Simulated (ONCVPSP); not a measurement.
**Fluorine: generating and testing an ONCV potential**

Task: generate the file, and judge it by its errors in other configurations, its logarithmic derivatives, its ghosts and its cutoff.

Method: ONCVPSP 4.0.1.1 (patched build), PBEsol, scalar-relativistic.

**1. The atom and the settings**

The settings as typed:

* element: fluorine (F, Z = 9)
* type: optimised norm-conserving Vanderbilt (ONCV)
* frozen core: [He]
* valence charge: 7
* reference configuration: 2s2 2p5
* partial waves: 2s: rc 0.65 bohr, ncon 3, nbas 6, qcut 8.6 1/bohr, local; 2p: rc 1.25 bohr, ncon 4, nbas 8, qcut 13 1/bohr, 2 projectors, debl 0.8 Ha; d scattering state at 0.38 Ha: rc 1.00 bohr, ncon 4, nbas 8, qcut 8.8 1/bohr, 2 projectors, debl 1.2 Ha
* local potential: the s channel
* core correction: Teter function, fcfact 4.5, rcfact 1.2

The nodes and maxima of the atom's own shells, from an earlier all-electron run, set the scale for the radii.

All-electron outer shells of the reference configuration (PBEsol, scalar-relativistic, ld1.x):

```tsv
shell	level (eV)	outermost node (bohr)	outermost maximum (bohr)
1s	-661.16	–	0.11
2s	-29.72	0.24	0.76
2p	-11.05	–	0.71
```

**2. Generating the potential**

File F.dat:

```
# ATOM AND REFERENCE CONFIGURATION
# atsym  z   nc   nv     iexc    psfile
  F 9.00    1    2  -116133      upf
#
#   n    l    f
    1    0    2.00
    2    0    2.00
    2    1    5.00
#
# PSEUDOPOTENTIAL AND OPTIMIZATION
# lmax
    2
#
#   l,   rc,      ep,       ncon, nbas, qcut
    0    0.65    0.00    3    6    8.60
    1    1.25    0.00    4    8   13.00
    2    1.00    0.38    4    8    8.80
#
# LOCAL POTENTIAL
# lloc, lpopt,  rc(5),   dvloc0
    0    5    0.65    0.00
#
# VANDERBILT-KLEINMAN-BYLANDER PROJECTORs
# l, nproj, debl
    0    0    0.40
    1    2    0.80
    2    2    1.20
#
# MODEL CORE CHARGE
# icmod, fcfact, rcfact
    3    4.50    1.20
#
# LOG DERIVATIVE ANALYSIS
# epsh1, epsh2, depsh
   -3.00    5.00    0.02
#
# OUTPUT GRID
# rlmax, drl
    6.00    0.01
#
# TEST CONFIGURATIONS
# ncnf
    4
# nvcnf
#   n    l    f
    2
    2    0    2.00
    2    1    4.00
#
    2
    2    0    2.00
    2    1    3.00
#
    2
    2    0    2.00
    2    1    2.00
#
    2
    2    0    2.00
    2    1    1.00
#
```

Run with:

```
$ oncvpsp.x < F.dat > F.out
```

Output in F.out (without the consistency checks and plot data):

```text
ONCVPSP  (Optimized Norm-Conservinng Vanderbilt PSeudopotential)
scalar-relativistic version 4.0.1.1, modified

#   n    l    f        energy (Ha)
    1    0    2.00    -2.4297297E+01
    2    0    2.00    -1.0922101E+00
    2    1    5.00    -4.0614829E-01

Reference configufation results
  iterations    20
  all-electron total energy (Ha)   -9.94479506D+01

Begin loop to  construct optimized pseudo wave functions
and semi-local pseudopoentials for all angular momenta

Calculating optimized projector #   1

 for l=   0

    Fraction of norm inside rc  0.220202
    Optimizing pswf for qcut=   8.61 a_B^-1,  ecut=  37.07 Ha
    Residual kinetic energy error=  7.77D-03 Ha

    Energy error per electron        Cutoff
         Ha          eV             Ha
         0.01000     0.27211       34.90
         0.00100     0.02721      152.13
         0.00010     0.00272      222.28

   Wellstate for l =  1  n =  3
     eigenvalue =   0.3939
     asymptotic potential =   0.8939
     half-point radius =  4.7419

Calculating optimized projector #   1

 for l=   1

    Fraction of norm inside rc  0.677547
    Optimizing pswf for qcut=  12.99 a_B^-1,  ecut=  84.35 Ha
    Residual kinetic energy error=  1.52D-08 Ha

    Energy error per electron        Cutoff
         Ha          eV             Ha
         0.01000     0.27211       38.26
         0.00100     0.02721       50.12
         0.00010     0.00272       59.88
         0.00001     0.00027       67.62

Calculating optimized projector #   2

 for l=   1

    Fraction of norm inside rc  0.082955
    Optimizing pswf for qcut=  12.99 a_B^-1,  ecut=  84.35 Ha
    Residual kinetic energy error=  6.18D-09 Ha

    Energy error per electron        Cutoff
         Ha          eV             Ha
         0.01000     0.27211       29.81
         0.00100     0.02721       43.50
         0.00010     0.00272       55.04
         0.00001     0.00027       64.46

   Wellstate for l =  2  n =  3
     eigenvalue =   0.3800
     asymptotic potential =   0.8800
     half-point radius =  6.6783

   Wellstate for l =  2  n =  4
     eigenvalue =   1.5800
     asymptotic potential =   2.0800
     half-point radius =  4.0635

Calculating optimized projector #   1

 for l=   2

    Fraction of norm inside rc  0.001136
    Optimizing pswf for qcut=   8.81 a_B^-1,  ecut=  38.84 Ha
    Residual kinetic energy error=  1.32D-06 Ha

    Energy error per electron        Cutoff
         Ha          eV             Ha
         0.01000     0.27211        1.31
         0.00100     0.02721        5.17
         0.00010     0.00272       15.04
         0.00001     0.00027       27.85

Calculating optimized projector #   2

 for l=   2

    Fraction of norm inside rc  0.023001
    Optimizing pswf for qcut=   8.81 a_B^-1,  ecut=  38.84 Ha
    Residual kinetic energy error=  4.04D-05 Ha

    Energy error per electron        Cutoff
         Ha          eV             Ha
         0.01000     0.27211        9.48
         0.00100     0.02721       21.53
         0.00010     0.00272       34.08
         0.00001     0.00027       47.75

Construct Vanderbilt / Kleinmman-Bylander projectors

B matrix Hermiticity error, ll=   1
   1   2    3.5605E-05

  Orthonormal projector coefficients -1.3812E+01 -1.7591E+00

B matrix Hermiticity error, ll=   2
   1   2    1.0075E-06

  Orthonormal projector coefficients -3.9639E+01 -5.2796E+00

Model core correction analysis
  based on d2Exc/dn_idn_j

d2excae - all-electron derivatives

   -5.397148D-02   -4.678444D-02
   -4.678586D-02   -4.581558D-02

d2excps - pseudofunction derivatives with no core correction

   -5.320492D-02   -4.903630D-02
   -4.903704D-02   -4.740898D-02

rms 2nd derivative error    1.821070E-03

rmatch, rhocmatch    0.3276   18.6627

Teter function model core charge with specified parameters

d2excps - pseudofunction derivatives with core correction

   -5.265070D-02   -4.864331D-02
   -4.864400D-02   -4.712862D-02

rms 2nd derivative error    1.610636E-03

Pseudoatom total energy  -23.947717

Diagnostic tests using Vanderbilt-Kleinman-Bylander pseudopotentials
  1 or more projectors used as specified by nproj input data

   l    rcore       rmatch      e in        delta e   norm test  slope test

   0   0.6518857   0.6716784  -1.0922101   0.0000194   1.0000202   0.9998363

   1   1.2512710   1.2892623  -0.4061483  -0.0000056   1.0000500   1.0000629
   1   1.2512710   1.2892623   0.3938517  -0.0000025   1.0001123   1.0001123

   2   1.0028271   1.0332751   0.3800000   0.0000265   1.0000666   1.0000666
   2   1.0028271   1.0332751   1.5800000   0.0000483   1.0000882   1.0000882

 Testing for bound ghosts
   n   l    E NL Schr. Eq   E Basis Diag.   E Cutoff

   2   1       -0.406154       -0.398654    192.93

 Testing for highly-localized positive-energy ghosts
       l    <radius>/rc     E Basis Diag.   E Cutoff

Test configuration 0

   n   l     f        eae           eps        diff
   1   0  2.0000  -24.29729709
   2   0  2.0000   -1.09221012   -1.09219068    1.94D-05
   2   1  5.0000   -0.40614829   -0.40615384   -5.55D-06

    Total energies and differences
      AE_ref= -9.94479506D+01  AE_tst= -9.94479506D+01  dif=  0.00D+00
      PS_ref= -2.39477166D+01  PS_tst= -2.39477166D+01  dif=  4.26D-14
      PSP excitation error= -4.26D-14

Test configuration 1

   n   l     f        eae           eps        diff
   1   0  2.0000  -25.05871057
   2   0  2.0000   -1.73391728   -1.73407672   -1.59D-04
   2   1  4.0000   -1.03707069   -1.03580167    1.27D-03

    Total energies and differences
      AE_ref= -9.94479506D+01  AE_tst= -9.87380723D+01  dif=  7.10D-01
      PS_ref= -2.39477166D+01  PS_tst= -2.32382414D+01  dif=  7.09D-01
      PSP excitation error=  4.03D-04

Test configuration 2

   n   l     f        eae           eps        diff
   1   0  2.0000  -26.01773783
   2   0  2.0000   -2.48991970   -2.48888607    1.03D-03
   2   1  3.0000   -1.79621314   -1.79018676    6.03D-03

    Total energies and differences
      AE_ref= -9.94479506D+01  AE_tst= -9.73313756D+01  dif=  2.12D+00
      PS_ref= -2.39477166D+01  PS_tst= -2.18347175D+01  dif=  2.11D+00
      PSP excitation error=  3.58D-03

Test configuration 3

   n   l     f        eae           eps        diff
   1   0  2.0000  -27.15917811
   2   0  2.0000   -3.34176194   -3.33630265    5.46D-03
   2   1  2.0000   -2.66750771   -2.64998155    1.75D-02

    Total energies and differences
      AE_ref= -9.94479506D+01  AE_tst= -9.51084546D+01  dif=  4.34D+00
      PS_ref= -2.39477166D+01  PS_tst= -1.96227572D+01  dif=  4.32D+00
      PSP excitation error=  1.45D-02

Test configuration 4

   n   l     f        eae           eps        diff
   1   0  2.0000  -28.47342717
   2   0  2.0000   -4.27706586   -4.26114339    1.59D-02
   2   1  1.0000   -3.63943987   -3.59894484    4.05D-02

    Total energies and differences
      AE_ref= -9.94479506D+01  AE_tst= -9.19629854D+01  dif=  7.48D+00
      PS_ref= -2.39477166D+01  PS_tst= -1.65049810D+01  dif=  7.44D+00
      PSP excitation error=  4.22D-02
```

Run time: 3.4 s. Hardware: 1 thread of Neoverse-V1, shared host.

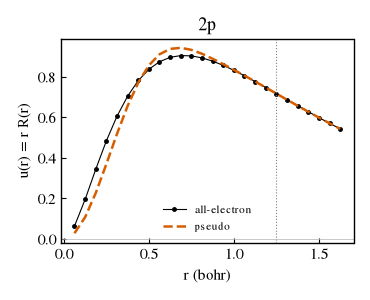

Bound waves of the atom and their pseudo partners (2p), with the matching radii dotted. The curves join 26 sampled radii.

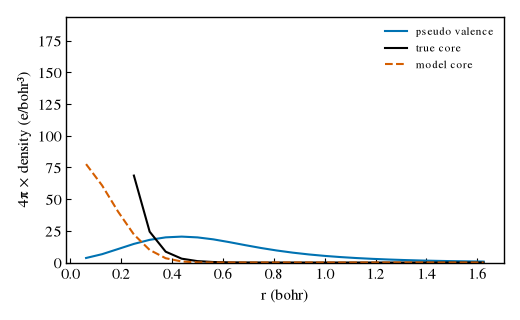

Valence density, true core and model core. The true core is left out near the nucleus, where the program caps it.

**3. Transferability, from the output's test configurations**

Energies count from the reference configuration 2s2 2p5; the error is all-electron less pseudo.

| valence configuration | charge | ΔE all-electron (eV) | error AE − PS (meV) |
| --- | --- | --- | --- |
| 2s2 2p4 | +1 | 19.317 | +11 |
| 2s2 2p3 | +2 | 57.595 | +97 |
| 2s2 2p2 | +3 | 118.083 | +395 |
| 2s2 2p1 | +4 | 203.675 | +1148 |

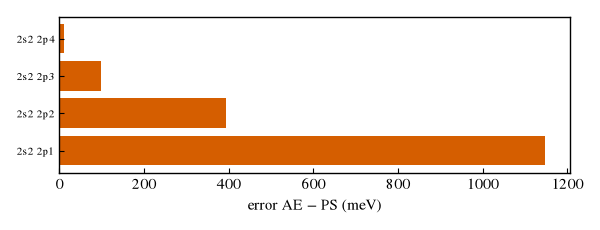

Error of the potential in each test configuration.

**4. Logarithmic derivatives**

Taken from the files of the generation run. The phase is arctan(r·R′/R) of the radial function R, unwrapped, with energies in Ha. A pole is an energy at which the radial function vanishes at the test radius. The pseudo phase is shifted by a multiple of π to meet the all-electron one at the reference energy. Levels narrower than the energy grid can be missing from the poles. The last column is the largest difference on the grid between −0.5 and +0.5 Ha.

| channel | radius (bohr) | reference (Ha) | poles AE | poles PS | window around the reference with phases within 0.05 rad (Ha) | largest difference near zero (rad) |
| --- | --- | --- | --- | --- | --- | --- |
| s | 0.66 | -1.09 | none | none | the whole range | 0.002 |
| p | 1.27 | -0.41 | 0.77 | 0.77 | the whole range | 0.000 |
| d | 1.01 | 0.38 | none | none | the whole range | 0.000 |

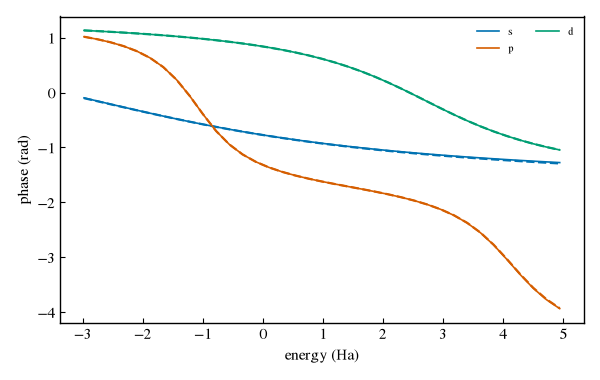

All-electron (solid) and pseudo (dashed) phases against energy.

**5. Convergence and ghost test**

Read off the output, the cutoffs (Ha) at which the residual kinetic energy of the hardest occupied pseudo-wave falls to 1 and 0.1 mHa per electron: 152 Ha and 222 Ha.

The program's own ghost test: no bound ghost flagged; no localised positive-energy state flagged.

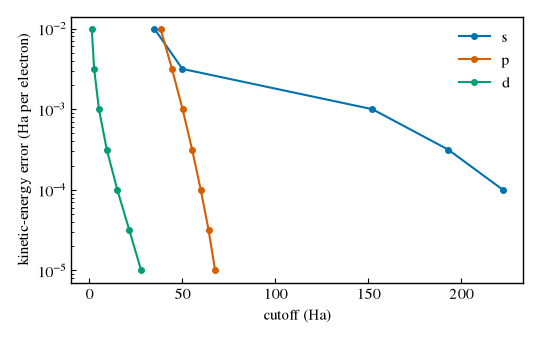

Convergence profile of the first projector's wave in each channel.

**6. Outcome**

| quantity | value |
| --- | --- |
| cutoffs for 1 and 0.1 mHa per electron, occupied waves | 152 Ha and 222 Ha |
| bound ghosts | none found |
| GHOST(+) flags | none at low energy |
| largest test error (AE − PS) | +1148 meV, for 2s2 2p1 |
| largest phase difference near zero energy, channels read | 0.002 rad |
| rms error of d²Exc/dn², without and with the model core | 1.82 and 1.61 mHa |

In words: By total energies transferability is poor: the largest error is 1148 meV on 203.7 eV, for 2s2 2p1. That test lies far up in energy; among those under 40 eV, nearer to bonding, the largest error is 11 meV. It counts as very hard, with 152 Ha needed at the looser tolerance. At the looser tolerance the 2s wave is the slowest; 2p needs 50 Ha. It is free of bound ghosts as far as tested. Near zero energy the phases of the channels with partial waves agree within 0.002 rad. These are tests on the free atom; a crystal test is still owed.
